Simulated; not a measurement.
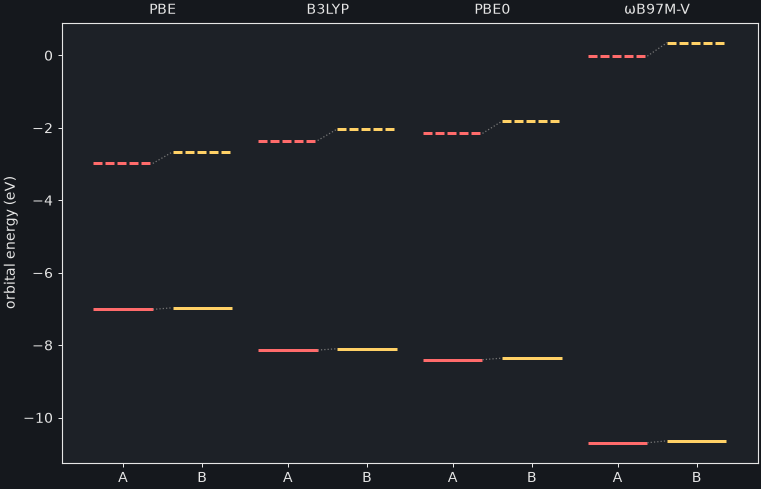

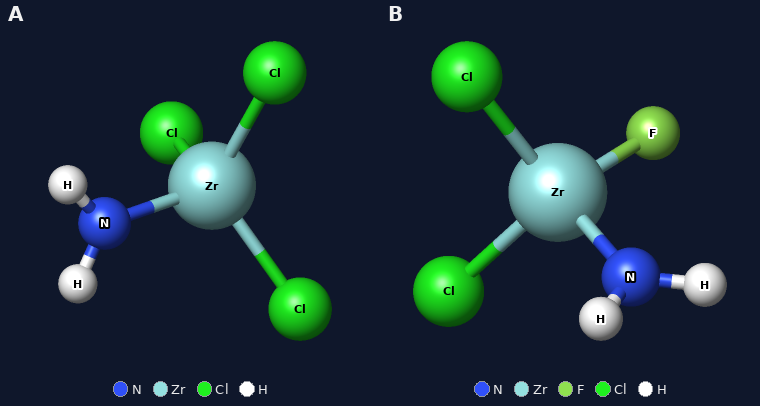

One change: A, ZrNH₂Cl₃ (SMILES [NH2][Zr]([Cl])([Cl])[Cl]), becomes B, ZrNH₂Cl₂F (SMILES [NH2][Zr]([F])([Cl])[Cl]). Cl on Zr is replaced by F. HOMO (solid) and LUMO (dashed) computed in def2-TZVPP at PBE0-D4/def2-TZVP geometries, both minima by their frequencies, gas phase. Empty levels above zero depend strongly on the basis.

**What does the change do to HOMO and LUMO?**

PBE: the HOMO rises by 0.05 eV, the LUMO rises by 0.32 eV, and the separation goes from 4.03 to 4.30 eV. B3LYP: the HOMO rises by 0.04 eV, the LUMO rises by 0.32 eV, and the separation goes from 5.79 to 6.07 eV. PBE0: the HOMO rises by 0.04 eV, the LUMO rises by 0.34 eV, and the separation goes from 6.25 to 6.55 eV. ωB97M-V: the HOMO rises by 0.05 eV, the LUMO rises by 0.37 eV, and the separation goes from 10.68 to 11.00 eV.

**Do the functionals agree on the effect?**

They agree on the direction for both levels; the HOMO shift lies between 0.04 and 0.05 eV and the LUMO shift between 0.32 and 0.37 eV, while the separations themselves differ by up to 6.7 eV between functionals.

Caveats: core potentials past krypton.
